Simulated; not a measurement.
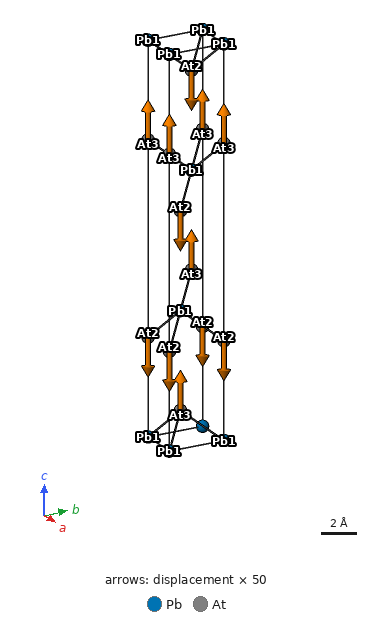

This is a relaxation of crystalline At2Pb (built on the PbI2-type type). The starting structure is drawn; orange arrows show the displacements (the part carried along by the change of the cell is left out), 50 times their true length.

A ball-and-stick model of the conventional cell (3 times the calculation's cell), seen slightly off an axis. Lengths and directions refer to the drawn axes.

Case: volume × 0.980.

Theory: DFT PBEsol, scalar-relativistic, plane waves, PAW. (plane-wave cutoff 600 eV; k-point mesh 6 × 6 × 6; occupations gaussian; smearing width 0.05 eV; no spin polarisation; cell relaxed at fixed volume; force threshold 0.01 eV/Å; at most 40 steps)

Question: What did the optimiser do to the structure, and how much energy did it gain?

Answer: Over 3 accepted moves (4 points after the start) the energy falls by 2.3 meV per atom. The largest force component goes from 0.12 to 0.0011 eV/Å. The pressure goes from 0.14 to −0.45 GPa. At 1 point the geometry stayed and the basis and grid were re-selected for the new cell (energy shift of 0.1 meV per atom at most each time). The largest moves relative to the cell, 0.049 Å, are those of At2 and At3. At2 goes along −c. Pb stays in place. The drawn cell changes at constant volume: a = b 4.587 → 4.634 Å (+1.0 %), c 23.687 → 23.208 Å (−2.0 %). Near-neighbour distances that change, for instance: Pb1–At2 3.278 → 3.306 Å. The space group stays R-3m (No. 166). The run took about 2.6 core-minutes on a shared host.

Limits of the set-up: the cutoff lies below the recommended one.
